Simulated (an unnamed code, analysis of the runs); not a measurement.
# A defect in a wire: Fe wire along [100], 3 atoms a period, O in place of one Fe, part 4 of 4

Wanted: the relaxed defect and the transmission past it, beside the channels of the perfect wire.

unnamed code; DFT PBE, plane waves, PAW; relaxation of a wire's period (the session's first sound run).

So far. Step 3 (The perfect wire): At the computed energy nearest the Fermi level there are 3 spin-up and 3 spin-down channels. Step 4 (Relaxing the junction): The largest force component on a free atom ends at 0.029 eV/Å, under the limit of 0.07. O ends nearest to Fe at 2.01 Å, Fe at 2.01 Å, Fe at 2.01 Å, Fe at 2.01 Å and Fe at 2.31 Å; its sphere holds +0.17 μB. 3 atoms of the wire itself, hydrogen apart, moved by over 0.45 Å, up to 0.92 Å.

### Step 5. Transmission (continued)

Level of this step: DFT PBE, plane waves, PAW; transmission of a junction in a wire (unnamed code).

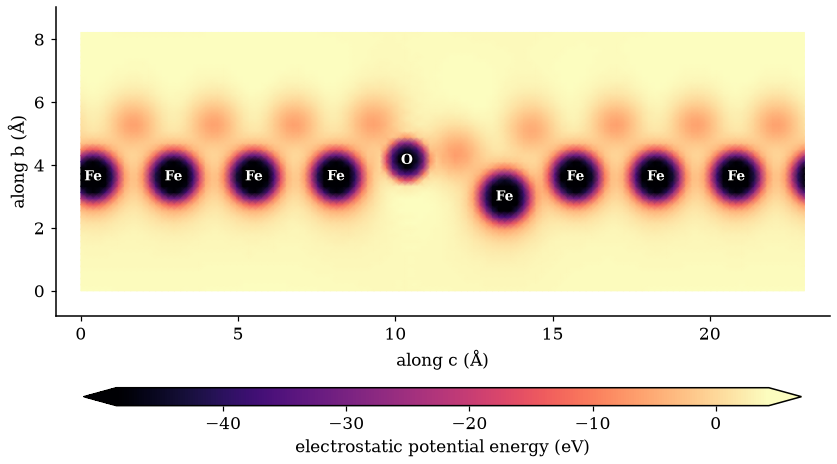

Electrostatic potential energy in the cb plane at fractional x = 0.500, with atoms of Fe and O within 0.2 Å of it. With pseudopotentials it is smooth inside the atoms' cores, unlike the true potential.

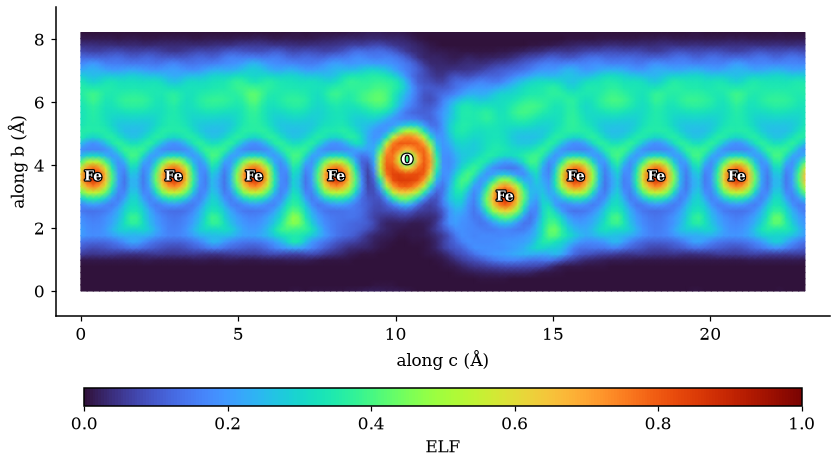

ELF in the cb plane at fractional x = 0.500, with atoms of Fe and O within 0.2 Å of it. It is the smooth field of the valence electrons, not physical close to the nuclei.

The transmission at the computed energy nearest the Fermi level is 1.12 and 0.924 for spin up and down, with 3 spin-up and 3 spin-down channels open in the lead. The lead's Hamiltonian steps by 29.4 meV, which the program calls too much for a lead.

### Step 6. Conductance and thermopower from T(E)

This step: Landauer integrals over the computed T(E), interpolated linearly between its energies (analysis of the runs above).

Conductance and thermopower are moments of T(E) over the thermal window; sliding the window along E stands for a gate that leaves T(E) rigid.

Numbers from this step:

* conductance at 300 K, interpolated from T(E): 1.035 G₀
* thermopower at 300 K: -2.608 μV/K
* Lorenz number over L0: 1.021
* spin polarisation of the transmission: 9.728 %

T(E) held rigid; rough near sharp steps of T(E). Conductance at 300 K against shift of the leads' level:

```tsv
shift of the leads' level (eV)	conductance at 300 K (G₀)
-1.150	0.464
-1.000	0.773
-0.900	0.864
-0.750	0.551
-0.600	0.564
-0.450	0.615
-0.350	0.752
-0.200	1.06
-0.050	1.03
0.050	1.06
0.200	1.16
0.350	0.795
0.450	0.829
0.600	1.27
0.750	1.25
0.900	1.06
1.000	1.13
1.150	1.23
```

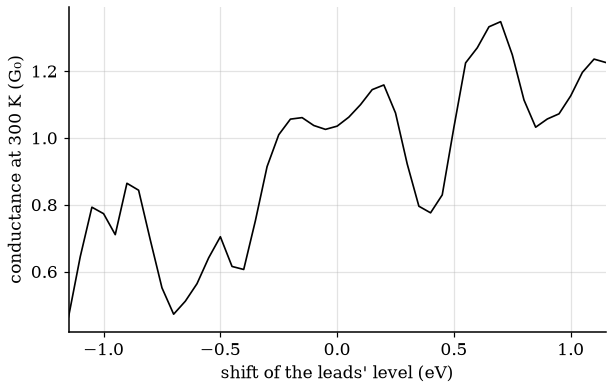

Conductance at 300 K against shift of the leads' level.

T(E) held rigid; rough near sharp steps of T(E). Table of thermopower at 300 K by shift of the leads' level:

```tsv
shift of the leads' level (eV)	thermopower at 300 K (μV/K)
-1.0	11.6
-0.8	29.8
-0.6	-14.7
-0.4	-18.1
-0.2	-3.74
0.0	-2.61
0.2	4.28
0.4	-2.91
0.6	-5.51
0.8	14.8
1.0	-8.46
```

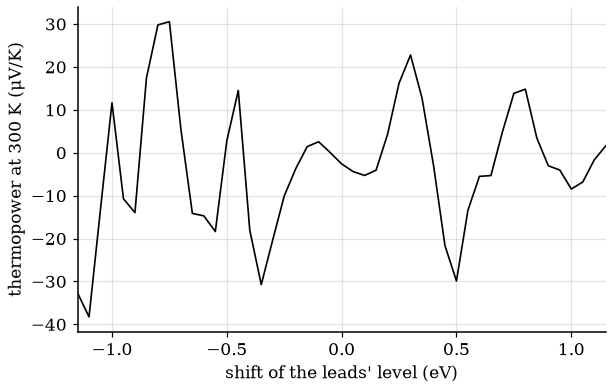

Thermopower at 300 K, plotted against shift of the leads' level.

The two levels move by half the bias each and T(E) is held rigid. Current from the zero-bias T(E) against bias:

```tsv
bias (V)	current from the zero-bias T(E) (μA)
0.000	0
0.100	8.04
0.200	16.2
0.300	24.6
0.400	33.2
0.500	41.6
0.600	49.2
0.700	55.8
0.800	61.4
0.900	66.8
1.000	72.9
1.100	80.0
1.200	87.1
1.300	94.2
1.400	101
1.500	108
1.600	115
1.700	122
1.800	130
1.900	137
2.000	144
```

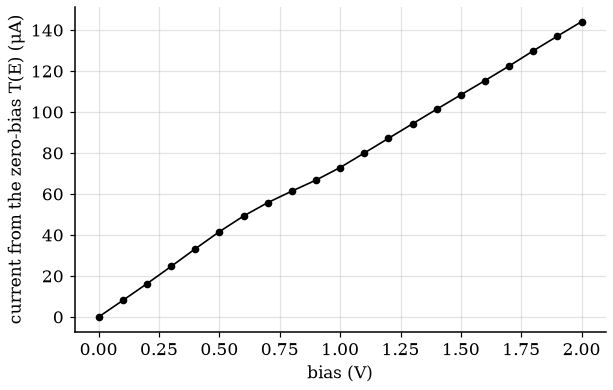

Current from the zero-bias T(E) against bias.

By hand, Mott's formula: S = −(π²k²T/3e) d ln T/dE, and π²k²T/3e = 7.33 μV/K × eV at 300 K. The computed T is 2.03 at -0.050 eV and 2.12 at +0.050 eV (both spins added), so d ln T/dE ≈ 0.417 per eV and S ≈ -3.06 μV/K, against -2.61 from the integrals.

The thermopower is -2.61 μV/K. The Lorenz ratio is 1.02, where the Wiedemann-Franz law gives 1. Moving the level by up to 0.1 eV either way gives -5.3 to 2.6 μV/K.

### Step 7. Summary of results

| Quantity | Value |
| --- | --- |
| conductance, O in place of one Fe | 1.04 G₀ |
| thermopower, O in place of one Fe | -2.61 μV/K |

What this shows: Summed over the computed window, 28 % of the lead's open channels pass the defect; the conductance at 300 K is 1.04 G₀. The energy step of 0.05 eV was too wide for the program's own thermal average, so the values at 300 K come from a linear interpolation of T(E) and are rough where T(E) is steep. Transport is coherent and elastic here: the atoms are frozen, so scattering by vibrations plays no part. In the perfect wire the moments were started parallel, and no opposed start was run. With O in place of one Fe several atoms of the wire itself moved far in the relaxation, so the changed stretch between the held leads may scatter as well as the defect. No search over magnetic orders was made; another may lie lower. In 1 run the program finds the step of the lead's Hamiltonian too large, so longer leads may change the transmission. A cutoff under the files' recommended one was taken to save time; its effect on T(E) was not tested here.

Measured cost of this study's runs, whether or not they are used above (unnamed code, PBE, spin-polarised), all on 8 threads of Arm Neoverse V2, shared host:

| run | formula | atoms | k-mesh | cutoff | wall time |
| --- | --- | --- | --- | --- | --- |
| cell relaxation | Fe | 3 | 1×1×29 | 420 eV | 28 s |
| SCF and transmission | Fe | 3 | 1×1×32 | 340 eV | 35 s |
| relaxation of atoms | Fe26O | 27 | 1×1×1 | 340 eV | 2 min |
| SCF, transmission and DOS | Fe26O | 27 | 1×1×4 | 340 eV | 4.9 min |

[Logs are printed without paths, hosts, clocks, repeated set-up lines and the standing remarks that a program may print on its own settings, such as how far it seeks lower states.]

[Hosts, paths, dates, database ids (printed as entryN), source tags and the programs' standing remarks are cut or masked in the printed files.]
